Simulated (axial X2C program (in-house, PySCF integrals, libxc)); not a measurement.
Relativistic diatomic calculation for IFe⁺

System: IFe⁺, single determinant with M_S = 2 and |Λ| = 2.
Method: HF, spin-free X2C-1e, I dyall-cv3z, Fe dyall-cv3z (cores contracted) (axial X2C program (in-house, PySCF integrals, libxc)).

**Summary**

- outcome: converged
- largest ⟨S²⟩ along the curve: 6.06
- hardware: 1 thread of Intel Xeon @ 2.60GHz (Ice Lake), 24 GiB of memory available, shared host
- wall time: 3.2 s
- peak memory: 0.91 GiB

**Remarks**

Hartree–Fock lacks correlation, so it usually binds too weakly. Caveats: 5 of the 10 points asked for were kept.

**The input**
```
{"zs": [53, 26], "q": 1, "bas": ["dyall-cv3z", "dyall-cv3z"], "levels": ["PBE0", "HF", "BLYP"], "cc": true, "r0": 2.49, "thr": -2.0, "nmax": 90, "npts": 10, "nst": 2, "ntry": 6}
```

The line is the task of a batch: nuclear charges, charge, bases, the levels to run, a first guess of the distance and further settings. This report covers HF without spin-orbit coupling. The log is that of the reference distance 2.392 Å.

The run was one of a batch that the task file lists, launched with:
```bash
python <driver script> task.json out
```

**The program's output**
```
spin-free X2C-1e  HF
basis functions 232  fitting functions 1227  grid points 5800
iter        total energy     max residual
   1      -8383.857109154     3.50e-01
   2      -8383.916072779     2.28e-02
   3      -8383.923600926     6.99e-02
   4      -8383.926938169     1.02e-02
   5      -8383.927246192     1.51e-03
   6      -8383.927341531     2.44e-03
   7      -8383.927359361     7.54e-04
   8      -8383.927366497     4.24e-04
   9      -8383.927368214     3.58e-04
  10      -8383.927368699     6.02e-05
  11      -8383.927368784     3.93e-05
  12      -8383.927368804     3.11e-05
  13      -8383.927368810     6.33e-06
  14      -8383.927368811     4.54e-06
  15      -8383.927368811     1.79e-06
converged
one-electron -12102.45592351  Coulomb 3648.95301152  exact exchange -235.27654572  xc functional 0.00000000  nuclear repulsion 304.85208890
correlated 14  virtual 300  natural virtual 90  E(MP2) -0.313766956  MP2 remainder -0.026097281
iter   CCSD correlation   residual
   1     -0.297616135   1.11e-01
   2     -0.304102377   5.39e-02
   3     -0.307141813   3.08e-02
   4     -0.307936444   1.78e-02
   5     -0.308571687   9.62e-03
   6     -0.308767342   4.17e-03
   7     -0.308783058   1.52e-03
   8     -0.308803013   7.57e-04
   9     -0.308789133   4.38e-04
  10     -0.308792778   2.22e-04
  11     -0.308790027   1.01e-04
  12     -0.308791110   5.04e-05
  13     -0.308791190   2.54e-05
  14     -0.308791011   1.34e-05
  15     -0.308790879   6.81e-06
  16     -0.308790778   3.50e-06
  17     -0.308790725   1.80e-06
  18     -0.308790719   9.52e-07
(T) -0.011060356769339731  T1 0.0428  D1 0.1040  max T2 0.050
```

**The points of the curve**

```csv
R (Å),E (hartree),"dipole (D; origin at the first atom, positive when the second is positive)",highest filled (eV),lowest empty (eV)
2.248,−8383.912219,12.68,−15.22,−6.69
2.320,−8383.921848,13.18,−15.07,−6.81
2.392,−8383.927369,13.66,−14.92,−6.93
2.476,−8383.929817,14.18,−14.77,−7.05
2.559,−8383.929090,14.64,−14.64,−7.17
```

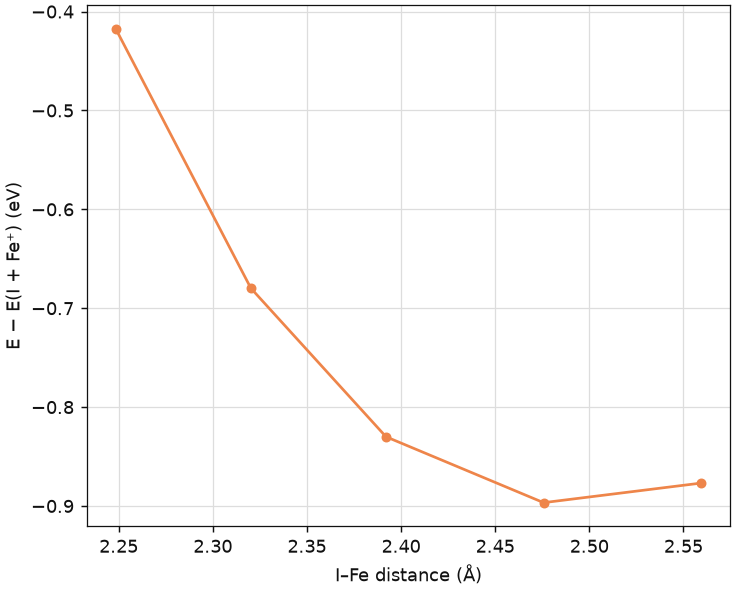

**Figure 1.** Energy at 5 bond lengths, for one set of occupations held fixed; the line joins the points. The lowest point is at 2.48 Å; the points are too few or too rough near it for spectroscopic constants. The lowest point lies 0.90 eV below I + Fe⁺.

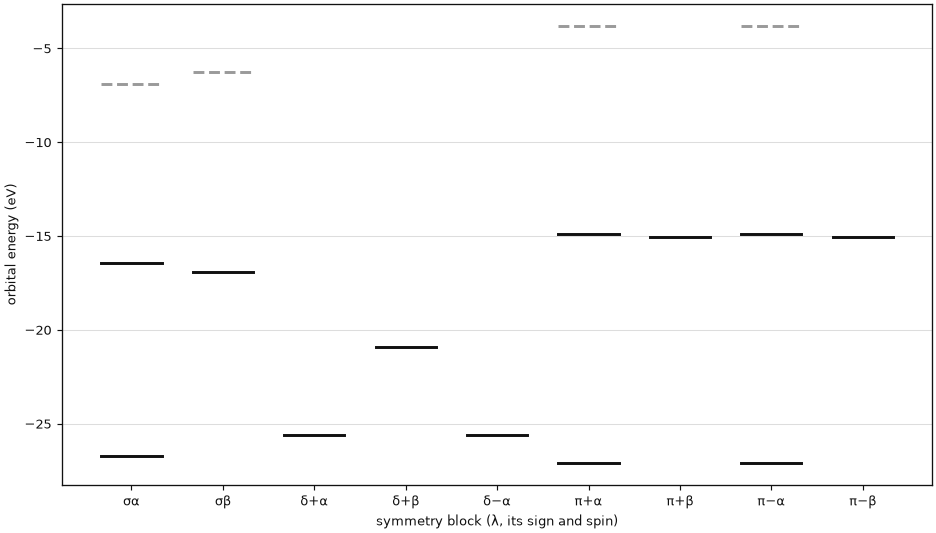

**Figure 2.** Orbital energies near the frontier at 2.39 Å, filled (solid) and empty (dashed); a label such as π−α means λ = −1 and α spin. The highest filled orbital (π−α; 89 % I p, 7 % Fe p) lies at −14.92 eV, the lowest empty one (σα; 51 % Fe s, 37 % Fe p) at −6.93 eV.
